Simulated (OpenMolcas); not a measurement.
Run report: GeSiH6, excited-state calculation (part 1 of 3)

The run: excited-state calculation of GeSiH6. Method and program: RASSCF/ANO-S-VDZP (OpenMolcas 26.06).

The geometry comes from this level: PBE0-D4/def2-TZVP.

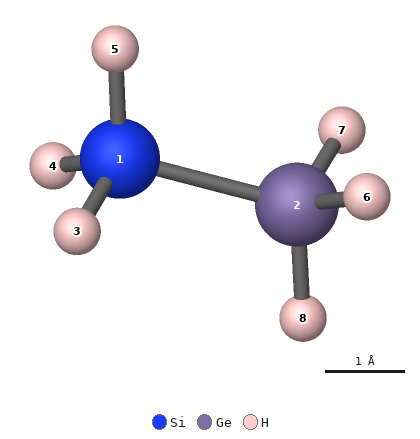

Figure 1. The structure (ball-and-stick view, seen at a tilt; atoms are numbered from 1 in the order of the input). Sticks mark near contacts. Bond lengths as drawn: Ge–H 1.54 Å, Ge–Si 2.38 Å and H–Si 1.49 Å.

Input file:
```
&GATEWAY
 Coord
 8
 angstrom
 Si      -0.516700       0.386500      -1.010200
 Ge       0.529700      -0.393800       0.977400
 H       -1.894900       0.857200      -0.710900
 H       -0.590800      -0.708400      -2.013300
 H        0.260800       1.514500      -1.587400
 H        0.619100       0.733600       2.019400
 H        1.954300      -0.890500       0.679100
 H       -0.269300      -1.556200       1.590100
 Basis=ANO-S-VDZP
 Group=NoSym
 RICD

&SEWARD

&RASSCF
 FileOrb=$CurrDir/step2.RasOrb
 Spin=1
 Nactel=6 1 1
 Inactive=23
 Ras1=2
 Ras2=2
 Ras3=6
 CIRoot=5 5 1
 OrbListing=Nothing
 OrbAppear=Compact
```

Run on 1 thread of Intel Xeon @ 2.90GHz (Ice Lake), 64 GiB of memory available, shared host.

Launched with:
```bash
export MOLCAS_MEM=1860
pymolcas step8.input > step8.log
```

What the program printed:
```
--- Start Module: gateway ---

                                              &GATEWAY

                       available to each process: 1.9 GB of memory, 1 thread

++    Symmetry information:
      ---------------------

                    Character Table for C1

                             E
                    a        1  x, y, xy, Rz, z, xz, Ry, yz, Rx, I
--

++    Basis set information:
      ----------------------

      Basis set label: SI.ANO-S...4S3P1D.

      Electronic valence basis set:
      ------------------
      Associated Effective Charge  14.000000 au
      Associated Actual Charge     14.000000 au
      Nuclear Model: Point charge

      Shell  nPrim  nBasis  Cartesian Spherical Contaminant
         s      13       4        X
         p      10       3        X
         d       4       1                 X

      Basis set label: GE.ANO-S...5S4P2D.

      Electronic valence basis set:
      ------------------
      Associated Effective Charge  32.000000 au
      Associated Actual Charge     32.000000 au
      Nuclear Model: Point charge

      Shell  nPrim  nBasis  Cartesian Spherical Contaminant
         s      17       5        X
         p      15       4        X
         d       9       2                 X

      Basis set label: H.ANO-S...2S1P.

      Electronic valence basis set:
      ------------------
      Associated Effective Charge   1.000000 au
      Associated Actual Charge      1.000000 au
      Nuclear Model: Point charge

      Shell  nPrim  nBasis  Cartesian Spherical Contaminant
         s       7       2        X
         p       3       1        X
--

++    Molecular structure info:
      -------------------------

                    ************************************************
                    **** Cartesian Coordinates / bohr, angstrom ****
                    ************************************************

     Center  Label                x              y              z                     x              y              z
        1      SI1             -0.976421       0.730379      -1.909001             -0.516700       0.386500      -1.010200
        2      GE2              1.000988      -0.744174       1.847018              0.529700      -0.393800       0.977400
        3      H3              -3.580842       1.619873      -1.343406             -1.894900       0.857200      -0.710900
        4      H4              -1.116450      -1.338682      -3.804586             -0.590800      -0.708400      -2.013300
        5      H5               0.492841       2.861990      -2.999751              0.260800       1.514500      -1.587400
        6      H6               1.169929       1.386303       3.816113              0.619100       0.733600       2.019400
        7      H7               3.693092      -1.682801       1.283313              1.954300      -0.890500       0.679100
        8      H8              -0.508903      -2.940792       3.004854             -0.269300      -1.556200       1.590100

                    ***************************************
                    *    InterNuclear Distances / bohr    *
                    ***************************************

               1 SI1           2 GE2           3 H3            4 H4            5 H5            6 H6
    1 SI1      0.000000
    2 GE2      4.493566        0.000000
    3 H3       2.809645        6.063060        0.000000
    4 H4       2.809602        6.064455        4.569866        0.000000
    5 H5       2.809312        6.062492        4.569598        4.569816        0.000000
    6 H6       6.149308        2.905995        7.017480        8.410001        7.006576        0.000000
    7 H7       6.149688        2.906236        8.409365        7.009766        7.017220        4.711775
    8 H8       6.151588        2.906111        7.010267        7.021704        8.410175        4.711727

               7 H7            8 H8
    7 H7       0.000000
    8 H8       4.712006        0.000000

                    *******************************************
                    *    InterNuclear Distances / angstrom    *
                    *******************************************

               1 SI1           2 GE2           3 H3            4 H4            5 H5            6 H6
    1 SI1      0.000000
    2 GE2      2.377893        0.000000
    3 H3       1.486800        3.208433        0.000000
    4 H4       1.486777        3.209171        2.418269        0.000000
    5 H5       1.486624        3.208133        2.418127        2.418243        0.000000
    6 H6       3.254074        1.537786        3.713490        4.450381        3.707720        0.000000
    7 H7       3.254275        1.537914        4.450044        3.709409        3.713353        2.493364
    8 H8       3.255280        1.537848        3.709673        3.715726        4.450473        2.493339

               7 H7            8 H8
    7 H7       0.000000
    8 H8       2.493486        0.000000

                    **************************************
                    *    Valence Bond Angles / degree    *
                    **************************************
                          Atom centers                 Phi
                      3 H3       1 SI1      4 H4       108.83
                      3 H3       1 SI1      5 H5       108.83
                      4 H4       1 SI1      5 H5       108.84
                      6 H6       2 GE2      7 H7       108.32
                      6 H6       2 GE2      8 H8       108.32
                      7 H7       2 GE2      8 H8       108.33
--

            Nuclear Potential Energy            172.84835415 au

--- Stop Module: gateway /rc=_RC_ALL_IS_WELL_ ---
--- Module gateway spent 1 second ---

--- Start Module: seward ---

                                              &SEWARD

                       available to each process: 1.9 GB of memory, 1 thread

               SEWARD will generate:
                  Multipole Moment integrals up to order  2
                  Kinetic Energy integrals
                  Nuclear Attraction integrals (point charge)
                  One-Electron Hamiltonian integrals
                  Velocity integrals
                  Orbital angular momentum around (  0.4338  -0.3212   0.7697 )
                  Velocity quadrupole around (  0.4338  -0.3212   0.7697 )
                  RI decomposed two-electron repulsion integrals stored Cholesky style
                   - acCD auxiliary basis
                   - CD Threshold:   1.00E-04

                   Integrals are discarded if absolute value <: 1.00E-14
                   Integral cutoff threshold is set to       <: 1.00E-16

            Nuclear Potential Energy            172.84835415 au

      Basis set specifications :
      Symmetry species         a
      Basis functions           75

--- Stop Module: seward /rc=_RC_ALL_IS_WELL_ ---
--- Module seward spent 1 second ---

--- Start Module: rasscf ---

                                              &RASSCF

                       available to each process: 1.9 GB of memory, 1 thread

      Header of the ONEINT file:
      --------------------------

      OrdInt status: non-squared

      Cartesian coordinates in angstrom:
      -----------------------------------------------------
      No.  Label        X            Y            Z
      -----------------------------------------------------
       1   SI1       -0.51670000   0.38650000  -1.01020000
       2   GE2        0.52970000  -0.39380000   0.97740000
       3   H3        -1.89490000   0.85720000  -0.71090000
       4   H4        -0.59080000  -0.70840000  -2.01330000
       5   H5         0.26080000   1.51450000  -1.58740000
       6   H6         0.61910000   0.73360000   2.01940000
       7   H7         1.95430000  -0.89050000   0.67910000
       8   H8        -0.26930000  -1.55620000   1.59010000
      -----------------------------------------------------
      Nuclear repulsion energy =  172.84835415

++    Wave function specifications:
      -----------------------------

      Number of closed shell electrons          46
      Number of electrons in active shells       6
      Max number of holes in RAS1 space          1
      Max nr of electrons in RAS3 space          1
      Number of inactive orbitals               23
      Number of active orbitals                 10
      Number of secondary orbitals              42
      Spin quantum number                      0.0
      State symmetry                             1
--

++    Orbital specifications:
      -----------------------

      Symmetry species                           1
                                                 a
      Frozen orbitals                            0
      Inactive orbitals                         23
      Active orbitals                           10
      RAS1 orbitals                              2
      RAS2 orbitals                              2
      RAS3 orbitals                              6
      Secondary orbitals                        42
      Deleted orbitals                           0
      Number of basis functions                 75
--

++    CI expansion specifications:
      ----------------------------

      Number of CSFs                            67
      Number of spin combinations               79
      Number of determinants                   156
      Number of root(s) required                 5
      Root chosen for geometry opt.              5
      CI roots used                              1     2     3     4     5
      weights                                0.200 0.200 0.200 0.200 0.200
      highest root included in the CI            5
      max. size of the explicit Hamiltonian     67
--

++    Optimization specifications:
      ----------------------------

      RASSCF algorithm: LK RI/DF
      Maximum number of macro iterations       200
      Maximum number of SX iterations          100
      Threshold for RASSCF energy            1.000E-08
      Threshold for max MO rotation          1.000E-01
      Threshold for max BLB element          1.000E-04
      Level shift parameter                  5.000E-01
      Make Quasi-Newton update
--

      The MO-coefficients are taken from the file:
      step2.RasOrb
      Title: RASSCF average (pseudo-natural) orbitals

      Total molecular charge    0.00

      ************************************************************************************************************************
      *                                            Wave function control section                                             *
      ************************************************************************************************************************

                                         RASSCF iterations: Energy and convergence statistics
                                         ----------------------------------------------------

          iter iter root      energy       change     param      element    value   shift minimum  type update hh:mm:ss
 Nr of preliminary CI iterations:   1
      Total energies have been shifted. Add                -2000.00 au
        1   1   46    0  -367.54960518    0.00E+00  -1.23E-01*  24  55 1 -3.57E-02*  0.51   0.00    SX    NO    0:00:00
        2   1   16    0  -367.55733722   -7.73E-03* -1.28E-01*  21  26 1 -1.24E-02*  0.51   0.00    SX    NO    0:00:00
        3   1   16    0  -367.56020770   -2.87E-03* -1.24E-01*  20  26 1 -8.95E-03*  0.51   0.00    SX    NO    0:00:00
        4   1   16    0  -367.56177553   -1.57E-03*  1.09E-01*  26  33 1 -7.06E-03*  0.51   0.00    SX    NO    0:00:00
        5   1   16    0  -367.56271712   -9.42E-04*  1.13E-01*  26  33 1 -6.57E-03*  0.51   2.50    LS   YES    0:00:00
        6   1   16    0  -367.56344052   -7.23E-04*  1.15E-01*  26  33 1 -5.83E-03*  0.51   2.50    LS   YES    0:00:00
        7   1   15    0  -367.56388178   -4.41E-04*  9.66E-02   26  33 1 -4.80E-03*  0.51   1.79    QN   YES    0:00:00
        8   1   15    0  -367.56412668   -2.45E-04*  7.12E-02   26  33 1 -3.27E-03*  0.51   1.85    QN   YES    0:00:00
        9   1   15    0  -367.56429051   -1.64E-04* -5.93E-02   21  26 1  2.17E-03*  0.51   1.93    QN   YES    0:00:00
       10   1   14    0  -367.56441217   -1.22E-04* -7.51E-02   21  26 1  1.74E-03*  0.51   2.02    QN   YES    0:00:00
       11   1   14    0  -367.56451387   -1.02E-04*  1.02E-01*  26  33 1  1.35E-03*  0.50   2.21    QN   YES    0:00:00
       12   1   14    0  -367.56461980   -1.06E-04*  1.40E-01*  26  33 1  2.21E-03*  0.50   2.37    QN   YES    0:00:00
       13   1   14    0  -367.56474413   -1.24E-04*  1.74E-01*  26  33 1  2.66E-03*  0.50   2.41    QN   YES    0:00:00
       14   1   15    0  -367.56488409   -1.40E-04*  1.87E-01*  26  33 1  2.66E-03*  0.50   2.32    QN   YES    0:00:00
       15   1   15    0  -367.56502481   -1.41E-04*  1.75E-01*  26  33 1  2.20E-03*  0.50   2.24    QN   YES    0:00:00
       16   1   15    0  -367.56515432   -1.30E-04*  1.49E-01*  26  33 1  1.40E-03*  0.50   2.20    QN   YES    0:00:00
       17   1   15    0  -367.56526890   -1.15E-04*  1.15E-01*  26  37 1 -1.16E-03*  0.50   2.13    QN   YES    0:00:00
       18   1   15    0  -367.56536946   -1.01E-04*  8.16E-02   21  29 1  9.16E-04*  0.50   2.10    QN   YES    0:00:00
       19   1   15    0  -367.56546237   -9.29E-05*  6.65E-02   26  33 1 -9.92E-04*  0.49   2.14    QN   YES    0:00:00
       20   1   15    0  -367.56555649   -9.41E-05*  6.57E-02   26  33 1 -1.27E-03*  0.49   2.24    QN   YES    0:00:00
       21   1   15    0  -367.56565833   -1.02E-04*  5.85E-02   26  33 1 -1.19E-03*  0.49   2.36    QN   YES    0:00:00
       22   1   15    0  -367.56576899   -1.11E-04*  5.84E-02   25  27 1 -1.20E-03*  0.48   2.46    LS   YES    0:00:00
       23   1   16    0  -367.56581465   -4.57E-05*  2.35E-02   25  27 1 -1.37E-03*  0.48   1.18    QN   YES    0:00:00
       24   1   15    0  -367.56590639   -9.17E-05*  8.00E-02   25  27 1 -1.46E-03*  0.48   2.50    QN   YES    0:00:00
       25   1   16    0  -367.56615146   -2.45E-04*  6.96E-02   25  27 1 -1.86E-03*  0.47   1.82    QN   YES    0:00:00
       26   1   16    0  -367.56631702   -1.66E-04*  6.89E-02   25  27 1 -2.23E-03*  0.45   2.50    LS   YES    0:00:00
       27   1   16    0  -367.56635932   -4.23E-05*  6.70E-02   25  27 1 -2.60E-03*  0.44   0.83    QN   YES    0:00:00
       28   1   16    0  -367.56647165   -1.12E-04*  5.59E-02   25  27 1 -2.80E-03*  0.44   2.38    QN   YES    0:00:00
       29   1   16    0  -367.56678249   -3.11E-04*  8.16E-02   25  27 1 -3.12E-03*  0.42   1.25    QN   YES    0:00:00
       30   1   16    0  -367.56687486   -9.24E-05* -4.66E-02   25  27 1 -3.52E-03*  0.41   0.94    QN   YES    0:00:00
       31   1   16    0  -367.56697528   -1.00E-04* -3.28E-02   25  27 1 -3.57E-03*  0.40   2.46    QN   YES    0:00:00
       32   1   16    0  -367.56711134   -1.36E-04*  5.07E-02   25  27 1 -3.56E-03*  0.39   1.88    QN   YES    0:00:00
       33   1   17    0  -367.56722867   -1.17E-04*  3.47E-02   25  27 1 -3.48E-03*  0.37   1.64    QN   YES    0:00:00
       34   1   18    0  -367.56731719   -8.85E-05*  4.59E-02   25  27 1 -3.18E-03*  0.37   1.33    QN   YES    0:00:00
       35   1   18    0  -367.56740242   -8.52E-05* -2.82E-02   25  27 1 -2.82E-03*  0.35   1.39    QN   YES    0:00:00
       36   1   18    0  -367.56749712   -9.47E-05*  2.53E-02   25  27 1 -2.41E-03*  0.34   1.54    QN   YES    0:00:00
       37   1   18    0  -367.56757712   -8.00E-05* -3.85E-02   21  27 1  3.20E-03*  0.33   1.16    QN   YES    0:00:00
       38   1   19    0  -367.56763446   -5.73E-05* -3.01E-02   25  27 1 -1.55E-03*  0.33   1.06    QN   YES    0:00:00
       39   1   19    0  -367.56769491   -6.04E-05* -2.43E-02   25  27 1 -1.48E-03*  0.33   1.66    QN   YES    0:00:00
       40   1   18    0  -367.56776901   -7.41E-05* -2.65E-02   21  27 1  1.01E-03*  0.32   1.51    QN   YES    0:00:00
       41   1   18    0  -367.56783046   -6.15E-05* -4.87E-02   25  26 1  8.27E-04*  0.32   2.19    QN   YES    0:00:00
       42   1   19    0  -367.56791745   -8.70E-05* -7.22E-02   25  37 1  1.06E-03*  0.32   1.99    QN   YES    0:00:00
       43   1   21    0  -367.56803332   -1.16E-04* -8.08E-02   25  31 1 -1.24E-03*  0.32   1.81    QN   YES    0:00:00
       44   1   21    0  -367.56815466   -1.21E-04* -7.87E-02   25  27 1  1.93E-03*  0.32   1.69    QN   YES    0:00:00
       45   1   21    0  -367.56829473   -1.40E-04* -6.49E-02   25  27 1  2.58E-03*  0.32   1.67    QN   YES    0:00:00
       46   1   21    0  -367.56844941   -1.55E-04*  5.76E-02   25  27 1  2.18E-03*  0.31   1.80    QN   YES    0:00:00
       47   1   20    0  -367.56859905   -1.50E-04* -3.31E-02   25  27 1  2.41E-03*  0.31   1.41    QN   YES    0:00:00
       48   1   20    0  -367.56870996   -1.11E-04*  5.42E-02   25  37 1 -1.30E-03*  0.31   1.50    QN   YES    0:00:00
       49   1   20    0  -367.56879837   -8.84E-05*  2.00E-02   25  27 1  1.36E-03*  0.31   1.41    QN   YES    0:00:00
       50   1   20    0  -367.56887726   -7.89E-05*  3.68E-02   24  28 1 -1.06E-03*  0.31   1.37    QN   YES    0:00:00
       51   1   19    0  -367.56893175   -5.45E-05*  2.00E-02   24  28 1 -7.53E-04*  0.31   1.63    QN   YES    0:00:00
```

Cost: the OpenMolcas run behind this (8 atoms in its input) took 32 s of wall time on one thread of Intel Xeon Platinum 8375C (Ice Lake). The machine was shared, so the time is rough.
